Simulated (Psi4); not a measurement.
# C3H8S (2-propanethiol): OMP2/cc-pVDZ (density fitting for correlation)

What is the vertical ionisation energy of C3H8S (2-propanethiol) at OMP2/cc-pVDZ (density fitting for correlation)? 

The results are computed with Psi4 1.11.

2 further runs of the same task are left out: 2 set aside as unsound or not needed.

## (1) Starting point

The species is C3H8S (12 atoms), meant as a singlet with charge 0. SMILES: `CC(C)S`. The coordinates come from a PBE0-D4/def2-TZVP relaxation. This is one conformer, not always the lowest.

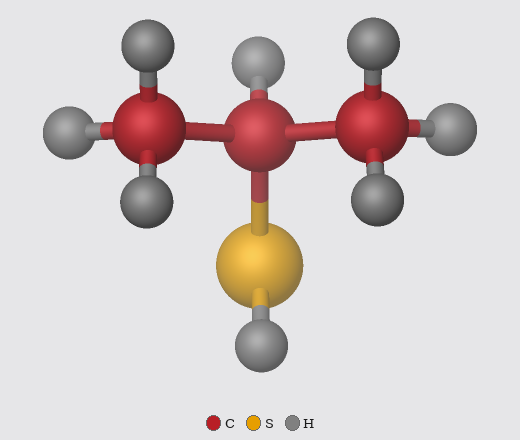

Viewed from a chosen angle; carbon red, sulfur amber, hydrogen grey.

## (2) The energy at OMP2/cc-pVDZ (density fitting for correlation)

c3h8s.xyz

```xyz
12
C3H8S
C     -0.718200     0.903300    -0.645500
C      0.229200    -0.261600    -0.424100
C      0.999400    -0.139100     0.877800
S     -0.623700    -1.866000    -0.560300
H     -1.246200     0.810700    -1.595000
H     -1.464100     0.948900     0.153100
H     -0.167900     1.849300    -0.642300
H      0.939900    -0.306500    -1.256300
H      1.569200     0.795200     0.898300
H      0.314200    -0.130300     1.730200
H      1.691000    -0.971700     1.009800
H     -1.445700    -1.687500     0.488200
```

c3h8s_ase.py

```python
import numpy as np
from ase.calculators.psi4 import Psi4
from ase.io import read

atoms = read('c3h8s.xyz')
calc = Psi4(atoms=atoms, method='omp2', basis='cc-pVDZ', memory='1600MB', num_threads=1, charge=0, multiplicity=1, label='psi4-calc')
calc.psi4.set_options({'puream': True, 'e_convergence': 1e-09, 'd_convergence': 1e-08, 'scf_type': 'pk', 'num_frozen_docc': 8})
atoms.calc = calc

print(f'energy: {atoms.get_potential_energy():.6f} eV')
```

On the command line:

```
$ python c3h8s_ase.py
```

psi4-calc.dat:

```text
[...]
  Running in c1 symmetry.
[...]
  Nuclear repulsion =  170.634559775542073
[...]
  Multiplicity = 1
[...]
  Nalpha       = 21
  Nbeta        = 21
[...]
    Number of basis functions: 100
[...]
   @RHF iter   1:  -515.68555329744083   -3.45183e-01   4.02395e-03 ADIIS/DIIS
[...]
   @RHF iter  11:  -515.80242150008030   -5.68434e-12   5.27285e-09 DIIS
[...]
    Orbital Energies [Eh]
    ---------------------
    Doubly Occupied:
       1A    -91.940368     2A    -11.267965     3A    -11.229554
       4A    -11.229533     5A     -8.943915     6A     -6.625976
       7A     -6.624457     8A     -6.622208     9A     -1.099763
      10A     -0.942856    11A     -0.941680    12A     -0.785425
      13A     -0.633084    14A     -0.603562    15A     -0.575715
      16A     -0.544274    17A     -0.529693    18A     -0.496782
      19A     -0.479413    20A     -0.433997    21A     -0.350330
[...]
  @RHF Final Energy:  -515.80242150008030
   => Energetics <=
    Nuclear Repulsion Energy =            170.6345597755420727
    One-Electron Energy =               -1047.0728651870454087
    Two-Electron Energy =                 360.6358839114229795
    Total Energy =                       -515.8024215000802997
[...]
 Multipole Moments:
 ------------------------------------------------------------------------------------
     Multipole            Electronic (a.u.)      Nuclear  (a.u.)        Total (a.u.)
 ------------------------------------------------------------------------------------
 L = 1.  Multiply by 2.5417464519 to convert [e a0] to [Debye]
 Dipole X            :         -1.3943682            1.5106095            0.1162413
 Dipole Y            :         -5.7395207            6.3549007            0.6153801
 Dipole Z            :         -2.3547622            2.6446530            0.2898908
 Magnitude           :                                                    0.6901024
[...]
	Warning: cc_lambda option is changed to TRUE
	For this residual convergence, default PCG convergence is:     1.00e-07
[...]
	DF-MP2 Total Energy (a.u.)         :  -516.37793266925985
[...]
	DF-MP2 Total Energy (a.u.)         :  -516.38269484934369
[...]
	DF-OMP2 Total Energy (a.u.)        :  -516.38269484934369
[...]
```

On the terminal:

```text
energy: -14051.488846 eV
```

It took 30 s on 1 thread of Intel Xeon Platinum 8375C at 2.90GHz (Ice Lake), shared host; peak memory 0.5 GiB.

## (3) The doublet cation at the same level

c3h8s.inp

```
memory 1600 MB

molecule mol {
  1 2
  C
  C 1 1.517754
  C 2 1.517616 1 112.33229
  S 2 1.822111 3 111.88552 1 -126.81673
  H 1 1.090371 2 111.35303 3 178.71313
  H 1 1.093713 5 108.00702 2 -121.5726
  H 1 1.094421 5 108.6291 6 -116.59854
  H 2 1.095293 3 109.01421 1 120.9269
  H 3 1.094536 2 110.43654 8 62.99097
  H 3 1.093692 9 107.73906 2 -120.8506
  H 3 1.090393 10 108.00883 9 117.16418
  H 4 1.344209 2 96.37345 8 -179.98317
  units angstrom
  symmetry c1
}

set basis cc-pVDZ
set reference uhf
set puream true
set e_convergence 1e-09
set d_convergence 1e-08
set scf_type pk
set num_frozen_docc 8
set maxiter 100

e_tot, wfn = energy("omp2", return_wfn=True)
```

On the command line:

```
$ psi4 c3h8s.inp c3h8s.out -n 1
```

c3h8s.out:

```text
[...]
  Running in c1 symmetry.
[...]
  Nuclear repulsion =  170.634551406289631
[...]
  Multiplicity = 2
[...]
  Nalpha       = 21
  Nbeta        = 20
[...]
    Number of basis functions: 100
[...]
   @UHF iter   1:  -515.37224896457019   -3.18790e-02   4.20340e-03 ADIIS/DIIS
[...]
   @UHF iter  15:  -515.50622432700186   -6.48015e-12   7.14097e-09 DIIS
[...]
   @S^2 Observed:                7.627278776E-01
[...]
    Orbital Energies [Eh]
    ---------------------
    Alpha Occupied:
       1A    -92.296695     2A    -11.491916     3A    -11.419105
       4A    -11.419087     5A     -9.298417     6A     -6.994047
       7A     -6.975660     8A     -6.973520     9A     -1.362379
      10A     -1.224605    11A     -1.135877    12A     -1.006485
      13A     -0.852075    14A     -0.826439    15A     -0.802634
      16A     -0.782058    17A     -0.732506    18A     -0.707379
      19A     -0.692077    20A     -0.684769    21A     -0.680165
    Alpha Virtual:
      22A     -0.075541    23A     -0.026873    24A      0.019617
      25A      0.052885    26A      0.068395    27A      0.086864
[...]
  @UHF Final Energy:  -515.50622432700186
   => Energetics <=
    Nuclear Repulsion Energy =            170.6345514062896314
    One-Electron Energy =               -1036.5326500582468725
    Two-Electron Energy =                 350.3918743249554382
    Total Energy =                       -515.5062243270018598
  UHF NO Occupations:
  HONO-2 :   19  A 1.9990470
  HONO-1 :   20  A 1.9952169
[...]
 Multipole Moments:
 ------------------------------------------------------------------------------------
     Multipole            Electronic (a.u.)      Nuclear  (a.u.)        Total (a.u.)
 ------------------------------------------------------------------------------------
 L = 1.  Multiply by 2.5417464519 to convert [e a0] to [Debye]
 Dipole X            :          3.5312002           -3.0070420            0.5241582
 Dipole Y            :          5.4560097           -5.2938544            0.1621554
 Dipole Z            :          3.6573381           -3.5487621            0.1085760
 Magnitude           :                                                    0.5593075
[...]
	Warning: cc_lambda option is changed to TRUE
	For this residual convergence, default PCG convergence is:     1.00e-07
[...]
	DF-SCS-MP2 Total Energy (a.u.)     :  -516.05125322921003
	DF-SOS-MP2 Total Energy (a.u.)     :  -516.05186314597609
[...]
	DF-SCS-OMP2 Total Energy (a.u.)    :  -516.05609528039565
	DF-SOS-OMP2 Total Energy (a.u.)    :  -516.01281590096767
	DF-SCS(N)-OMP2 Total Energy (a.u.) :  -515.72665735330224
[...]
	DF-OMP2 Total Energy (a.u.)        :  -516.05687509393556
[...]
```

Wall time 74 s (1 thread of Intel Xeon Platinum 8375C at 2.90GHz (Ice Lake), shared host); peak memory 0.46 GiB.

## (4) Results

At OMP2/cc-pVDZ (density fitting for correlation), 8 core orbitals frozen:

```
                                                                  quantity          value
                                               singlet C3H8S: total energy  -516.38269 Eh
                        singlet C3H8S: HOMO energy (Hartree–Fock orbitals)       -9.53 eV
                        singlet C3H8S: LUMO energy (Hartree–Fock orbitals)        4.35 eV
                      singlet C3H8S: HOMO–LUMO gap (Hartree–Fock orbitals)       13.89 eV
                singlet C3H8S: correlation energy (8 core orbitals frozen)     -580.3 mEh
                                              doublet cation: total energy  -516.05688 Eh
doublet cation: HOMO energy (Hartree–Fock orbitals) (highest over α and β)      -18.47 eV
 doublet cation: LUMO energy (Hartree–Fock orbitals) (lowest over α and β)       -6.68 eV
               doublet cation: correlation energy (8 core orbitals frozen)     -550.7 mEh
                         doublet cation: ⟨S²⟩ of the reference determinant          0.763
                        vertical ionisation energy (to the doublet cation)       8.866 eV
```

**Reading.** Removing an electron at fixed nuclei costs 8.87 eV (855 kJ/mol).
